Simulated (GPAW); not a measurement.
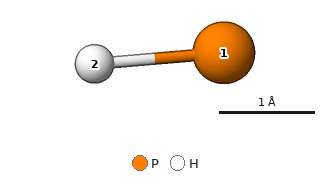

Fig. 1: The structure as given in the input (ball-and-stick view, seen at a tilt; atoms are numbered from 1 in the order of the input). Bond lengths as drawn: H–P 1.40 Å.

# Run report: PH, molecular dynamics

System: PH, multiplicity 3, SMILES [PH].
Method: revPBE/dzp, UKS, scalar-relativistic datasets (GPAW 26.7.0).

The geometry comes from this level: GFN2-xTB.

Output
```
DeprecationWarning: Use thermalize_momenta
RuntimeWarning: invalid value encountered in divide
  omega = np.dot(np.linalg.inv(basis), np.select([Ip > 0], [Lp / Ip]))
Time[ps]      Etot[eV]     Epot[eV]     Ekin[eV]    T[K]
0.0000          -5.6642      -5.7131       0.0489   189.2
0.0005          -5.6645      -5.7315       0.0669   259.0
0.0010          -5.6644      -5.7440       0.0795   307.7
0.0015          -5.6646      -5.7496       0.0850   328.8
0.0020          -5.6645      -5.7473       0.0828   320.3
0.0025          -5.6644      -5.7387       0.0743   287.4
0.0030          -5.6642      -5.7253       0.0611   236.3
0.0035          -5.6641      -5.7091       0.0450   174.0
0.0040          -5.6640      -5.6928       0.0288   111.6
0.0045          -5.6639      -5.6789       0.0150    58.2
0.0050          -5.6638      -5.6690       0.0052    20.0
0.0055          -5.6638      -5.6641       0.0004     1.5
0.0060          -5.6638      -5.6649       0.0011     4.4
0.0065          -5.6638      -5.6712       0.0074    28.5
0.0070          -5.6639      -5.6823       0.0184    71.3
0.0075          -5.6640      -5.6970       0.0331   127.8
0.0080          -5.6642      -5.7136       0.0494   191.1
0.0085          -5.6058      -5.7295       0.1236   478.3
0.0090          -5.6059      -5.7423       0.1364   527.5
0.0095          -5.6061      -5.7502       0.1441   557.3
0.0100          -5.6061      -5.7511       0.1450   561.0
```

Trajectory as extended XYZ (Å, eV, eV/Å), 21 frames, from step=0 to step=20
```
2
Properties=species:S:1:pos:R:3:forces:R:3 step=0 time_fs=0.0 energy=-5.71308 temperature=189.2
P     4.5000    4.5000    4.5000   -1.2865   0.0000   0.0000
H     5.8991    4.5000    4.5000    1.2812   0.0000   0.0000
2
Properties=species:S:1:pos:R:3:forces:R:3 step=1 time_fs=0.5 energy=-5.73145 temperature=259.0
P     4.4995    4.5000    4.5000   -0.8885   0.0000   0.0000
H     5.9157    4.5000    4.5000    0.8557   0.0000   0.0000
2
Properties=species:S:1:pos:R:3:forces:R:3 step=2 time_fs=1.0 energy=-5.74399 temperature=307.7
P     4.4989    4.5000    4.5000   -0.4773   0.0000   0.0000
H     5.9343    4.5000    4.5000    0.4689   0.0000   0.0000
2
Properties=species:S:1:pos:R:3:forces:R:3 step=3 time_fs=1.5 energy=-5.74960 temperature=328.8
P     4.4982    4.5000    4.5000   -0.0793   0.0000   0.0000
H     5.9541    4.5000    4.5000    0.0725   0.0000   0.0000
2
Properties=species:S:1:pos:R:3:forces:R:3 step=4 time_fs=2.0 energy=-5.74727 temperature=320.3
P     4.4976    4.5000    4.5000    0.2848   0.0000   0.0000
H     5.9740    4.5000    4.5000   -0.2905   0.0000   0.0000
2
Properties=species:S:1:pos:R:3:forces:R:3 step=5 time_fs=2.5 energy=-5.73866 temperature=287.4
P     4.4969    4.5000    4.5000    0.6043   0.0000   0.0000
H     5.9932    4.5000    4.5000   -0.5710   0.0000   0.0000
2
Properties=species:S:1:pos:R:3:forces:R:3 step=6 time_fs=3.0 energy=-5.72529 temperature=236.3
P     4.4964    4.5000    4.5000    0.8747   0.0000   0.0000
H     6.0111    4.5000    4.5000   -0.8740   0.0000   0.0000
2
Properties=species:S:1:pos:R:3:forces:R:3 step=7 time_fs=3.5 energy=-5.70911 temperature=174.0
P     4.4958    4.5000    4.5000    1.0936   0.0000   0.0000
H     6.0269    4.5000    4.5000   -1.1225   0.0000   0.0000
2
Properties=species:S:1:pos:R:3:forces:R:3 step=8 time_fs=4.0 energy=-5.69280 temperature=111.6
P     4.4954    4.5000    4.5000    1.2626   0.0000   0.0001
H     6.0400    4.5000    4.5001   -1.2848   0.0000   0.0002
2
Properties=species:S:1:pos:R:3:forces:R:3 step=9 time_fs=4.5 energy=-5.67889 temperature=58.2
P     4.4951    4.5000    4.5000    1.3845   0.0000   0.0003
H     6.0500    4.5000    4.5003   -1.4033   0.0000   0.0001
2
Properties=species:S:1:pos:R:3:forces:R:3 step=10 time_fs=5.0 energy=-5.66897 temperature=20.0
P     4.4949    4.5000    4.5000    1.4628   0.0000   0.0005
H     6.0567    4.5000    4.5004   -1.4801   0.0000   0.0004
2
Properties=species:S:1:pos:R:3:forces:R:3 step=11 time_fs=5.5 energy=-5.66414 temperature=1.5
P     4.4948    4.5000    4.5000    1.4976   0.0000   0.0006
H     6.0598    4.5000    4.5006   -1.5116   0.0000   0.0009
2
Properties=species:S:1:pos:R:3:forces:R:3 step=12 time_fs=6.0 energy=-5.66490 temperature=4.4
P     4.4948    4.5000    4.5000    1.4921   0.0000   0.0008
H     6.0593    4.5000    4.5007   -1.5066   0.0000   0.0011
2
Properties=species:S:1:pos:R:3:forces:R:3 step=13 time_fs=6.5 energy=-5.67118 temperature=28.5
P     4.4949    4.5000    4.5000    1.4449   0.0000   0.0009
H     6.0552    4.5000    4.5009   -1.4639   0.0000   0.0006
2
Properties=species:S:1:pos:R:3:forces:R:3 step=14 time_fs=7.0 energy=-5.68231 temperature=71.3
P     4.4952    4.5000    4.5000    1.3559   0.0000   0.0010
H     6.0476    4.5000    4.5011   -1.3757   0.0000   0.0006
2
Properties=species:S:1:pos:R:3:forces:R:3 step=15 time_fs=7.5 energy=-5.69704 temperature=127.8
P     4.4955    4.5000    4.5000    1.2215   0.0000   0.0010
H     6.0368    4.5000    4.5012   -1.2471   0.0000   0.0020
2
Properties=species:S:1:pos:R:3:forces:R:3 step=16 time_fs=8.0 energy=-5.71362 temperature=191.1
P     4.4960    4.5000    4.5000    1.0393   0.0000   0.0010
H     6.0229    4.5000    4.5014   -1.0553   0.0000   0.0005
2
Properties=species:S:1:pos:R:3:forces:R:3 step=17 time_fs=8.5 energy=-5.72948 temperature=478.3
P     4.4965    4.4998    4.5004    0.8082   0.0036  -0.0078
H     6.0065    4.5064    4.4862   -0.7954   0.0115  -0.0175
2
Properties=species:S:1:pos:R:3:forces:R:3 step=18 time_fs=9.0 energy=-5.74232 temperature=527.5
P     4.4971    4.4996    4.5009    0.5287   0.0047  -0.0108
H     5.9882    4.5128    4.4710   -0.5031   0.0285  -0.0415
2
Properties=species:S:1:pos:R:3:forces:R:3 step=19 time_fs=9.5 energy=-5.75019 temperature=557.3
P     4.4977    4.4994    4.5014    0.2056   0.0029  -0.0068
H     5.9687    4.5193    4.4557   -0.1954   0.0391  -0.0232
2
Properties=species:S:1:pos:R:3:forces:R:3 step=20 time_fs=10.0 energy=-5.75115 temperature=561.0
P     4.4984    4.4992    4.5019   -0.1538  -0.0028   0.0064
H     5.9487    4.5259    4.4403    0.1321   0.0559   0.0208
```

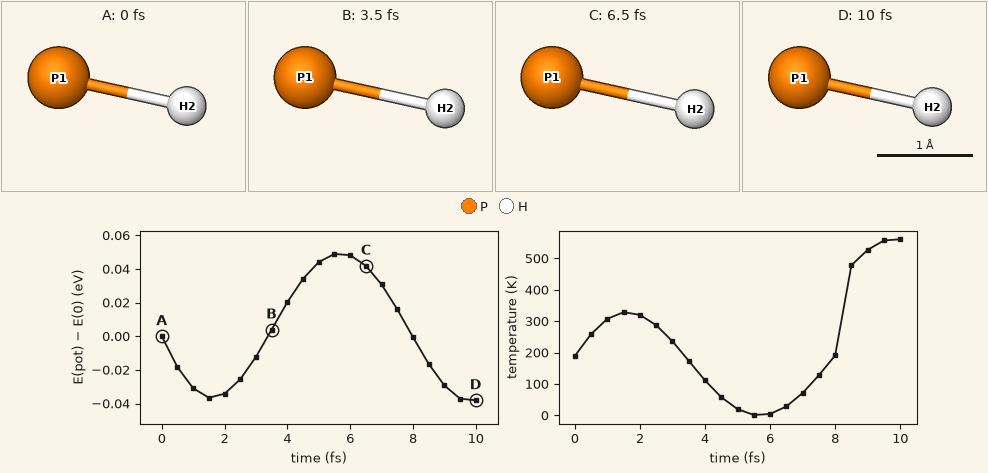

Fig. 2: Frames of the molecular dynamics (ball-and-stick, seen at an oblique angle) above the curves, on which the letters mark them. The trajectory kept here has 21 frames over 10 fs. The temperature starts at 189 K, ranges from 1 to 561 K and averages 234 K over the second half. The potential energy ends 0.038 eV below its first value. After an unweighted best fit of the last frame on the first, the root-mean-square displacement is 0.03 Å.

This output came from the following input.

Input file (run.py)
```python
import numpy as np
from ase import units
from ase.io.zmatrix import parse_zmatrix
from ase.md.andersen import Andersen
from ase.md.velocitydistribution import MaxwellBoltzmannDistribution, Stationary, ZeroRotation
from gpaw import GPAW

zmat = """
P
H 1 r2
"""
values = dict(r2=1.39907)
mol = parse_zmatrix(zmat, defs=values)
mol.center(vacuum=4.5)
mol.set_initial_magnetic_moments([2.0, 0.0])

calculator = GPAW(mode='lcao',
                  basis='dzp',
                  h=0.22,
                  xc='revPBE',
                  occupations={'name': 'fermi-dirac', 'width': 0.0, 'fixmagmom': True},
                  maxiter=100,
                  symmetry='off',
                  txt='gs.txt')
mol.calc = calculator

rng = np.random.default_rng(45)
MaxwellBoltzmannDistribution(mol, temperature_K=800, rng=rng)
Stationary(mol)
ZeroRotation(mol)
dyn = Andersen(mol, timestep=0.5 * units.fs, temperature_K=800, andersen_prob=0.05, rng=rng, trajectory='md.traj', logfile='-')
dyn.run(20)
```

Launch command:
```bash
python3 -u run.py | tee run.out
```

Results in brief

| quantity | value |
| --- | --- |
| outcome | finished |
| mean temperature over the second half | 234 K |
| trajectory | 21 frames kept, 10 fs |
| basis functions (step not recorded) | 18 |
| hardware | 1 thread of Arm Neoverse V1, 24 GiB of memory available, shared host |
| wall time | 51 s |
| peak memory | 0.34 GiB |

Notes

On so coarse a grid the energy depends on the position of the molecule, which gives spurious forces. So short a trajectory is not equilibrated.
